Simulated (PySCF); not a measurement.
# C6H10FOSi (SMILES C=C/C=C(/F)[C@H](C)O[SiH2-]) (charge −1): what the fields show

```xyz
19

C     3.1362    0.4711    0.5511
C     1.8478    0.3056    0.1721
C     0.7664    1.0762    0.6562
C    -0.5422    0.9686    0.2736
F    -1.4250    1.8531    0.8876
C    -1.1784   -0.0610   -0.5386
C    -2.4827    0.3835   -1.1898
O    -1.5066   -1.2396    0.2855
Si   -0.5121   -2.4216    0.7505
H     3.9301   -0.1392    0.1528
H     3.4163    1.2048    1.2910
H     1.6237   -0.4596   -0.5598
H     0.9984    1.8531    1.3761
H    -0.4771   -0.4139   -1.3050
H    -2.9244   -0.4517   -1.7302
H    -2.3018    1.2070   -1.8810
H    -3.1796    0.7089   -0.4213
H     0.5442   -1.9266    1.6545
H     0.2569   -2.9094   -0.4329
```

Geometry: GFN2-xTB.

Theory: PBE0/pcSseg-1, SCF density, gas phase, non-relativistic (PySCF 2.14.0).

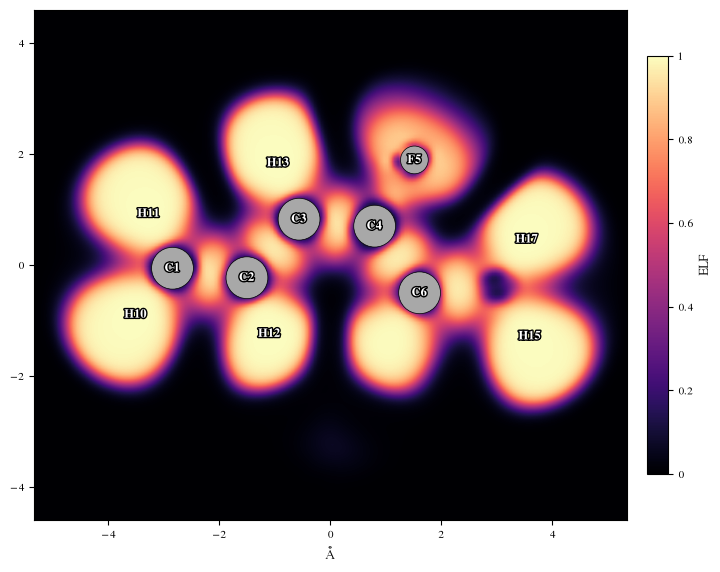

Figure 1. ELF on the plane of atoms C4, C3 and H13. Grey discs cover the atomic cores.

What does the map show?

Atoms in the plane: C, F and H. C–C (1.35 Å): the ELF peaks at about 0.95 between the atoms; a covalent bond. C–F (1.39 Å): the ELF peaks at about 0.85 between the atoms, as expected for a shared but strongly polarised pair. C–H (1.08 Å): the ELF climbs to about 1 towards the hydrogen, as it does in any bond to H: a covalent bond by its length. C–C (1.41 Å): the ELF peaks at about 0.95 between the atoms, as expected for localised, covalent bonding. C–C (1.46 Å): the ELF peaks at about 0.95 between the atoms; localised, covalent bonding. The ELF also peaks beside F5, away from the bonds: lone-pair regions.

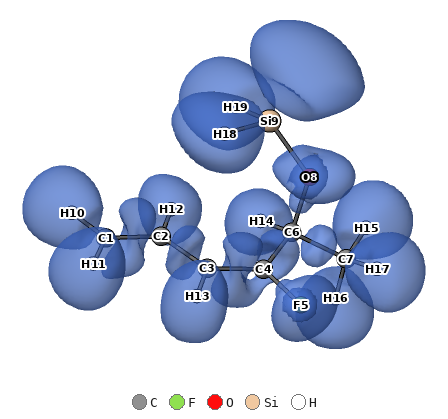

Figure 2. Isosurface of the electron localisation function at 0.75 (blue), seen at a tilt. Core shells and regions of very low density are left out.

Describe the localisation domains.

At this value the surface marks out three regions between bonded C–C atoms (shared pairs), ten regions around hydrogen nuclei, one region on C in which the atom's valence shell and bonds are merged, one region on F in which the atom's valence shell and bonds are merged, one region on O in which the atom's valence shell and bonds are merged and one lobe on Si, pointing away from the bonds (lone pairs).

Timing: the PBE0/pcSseg-1 NMR shielding run behind this (19 atoms in its input) took 60 s on one thread (processor not recorded).
